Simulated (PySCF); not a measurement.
# C5H5AlO2: what the fields show

```xyz
13

O    -3.2580    0.7339   -0.2368
C    -2.1534    0.2949   -0.1682
C    -1.2983   -0.7167   -0.7622
C    -0.3132   -0.7640    0.2518
C     0.9502   -1.1775    0.5644
Al    1.5199    1.0423   -0.0416
C    -0.8682    0.5480    0.5433
O    -0.0669    1.5452    0.6212
H    -1.2302   -1.0085   -1.7947
H     1.2913   -0.9452    1.5750
H     1.3198   -2.1156    0.1741
H     1.4143    1.0976   -1.5838
H     2.6885    1.4661    0.8398
```

Geometry: GFN2-xTB.

All numbers below come from CAM-B3LYP/def2-SVPD, SCF density, gas phase in PySCF 2.14.0.

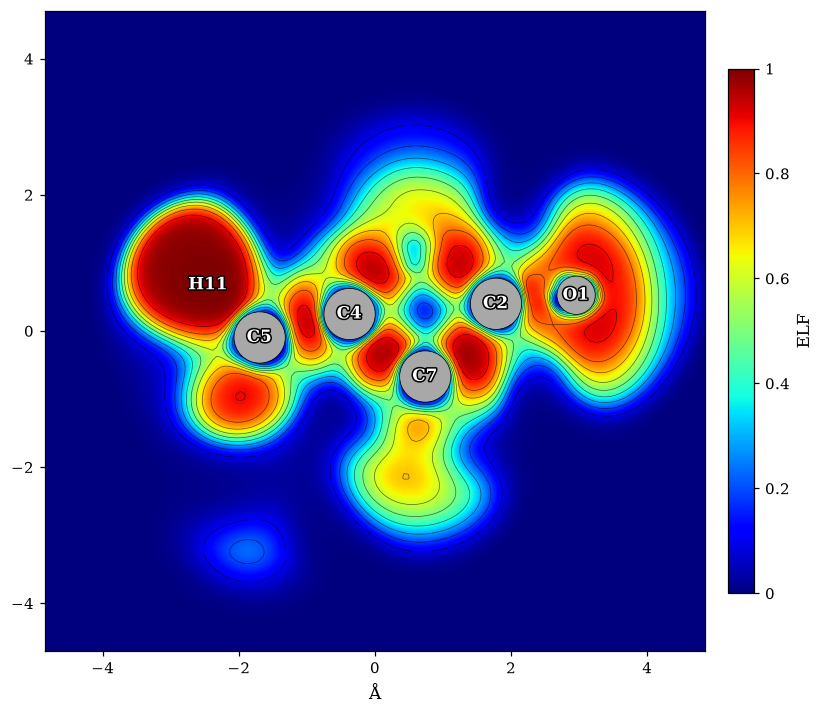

Figure 1. ELF on the plane of atoms C4, C5 and H11. Grey discs cover the atomic cores.

Q: What do the fields say about this system?

A:
- The section cuts through O, C and H sites.
- C–O (1.19 Å): the ELF peaks at about 0.85 between the atoms; a multiple bond.
- C–C (1.37 Å): the ELF peaks at about 0.95 between the atoms (localised, covalent bonding).
- C–H (1.08 Å): the ELF climbs to about 1 towards the hydrogen, as it does in any bond to H (a covalent bond by its length).
- The ELF also peaks beside O1, away from the bonds: lone-pair regions.

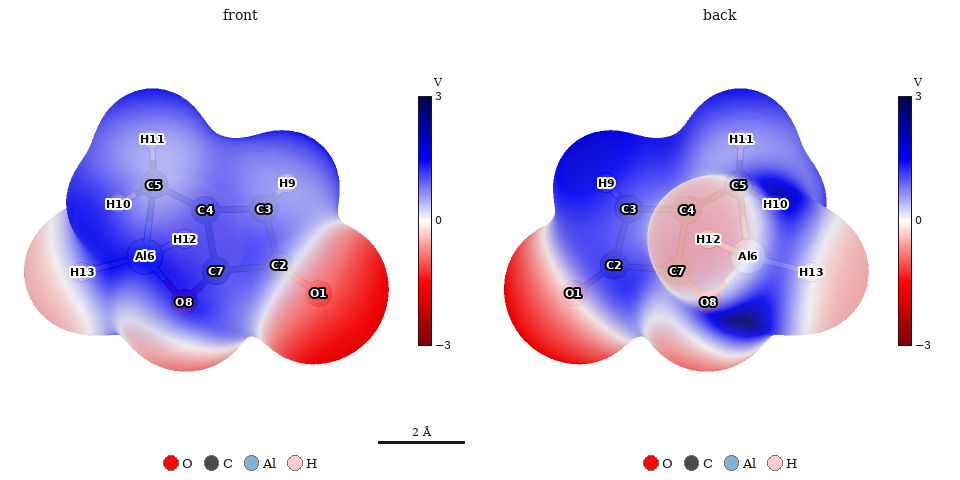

Figure 2. The electrostatic potential painted on the density surface at 0.002 e/bohr³, seen from the front and from behind; the colour scale runs from red (negative) to blue (positive).

Q: Describe the electrostatic potential map.

A: The most negative region (about −1.6 V, or −37 kcal/mol for a unit charge) lies over O1, the most positive (about +2.3 V, or +53 kcal/mol for a unit charge) over Al6. O1 is a likely acceptor of a hydrogen bond.

Timing: the TDDFT CAM-B3LYP/def2-SVPD run behind this (13 atoms in its input) took 55 s (wall time) on one thread of Arm Neoverse V1, with a peak memory of 0.95 GiB. The host was shared, so the time is rough.
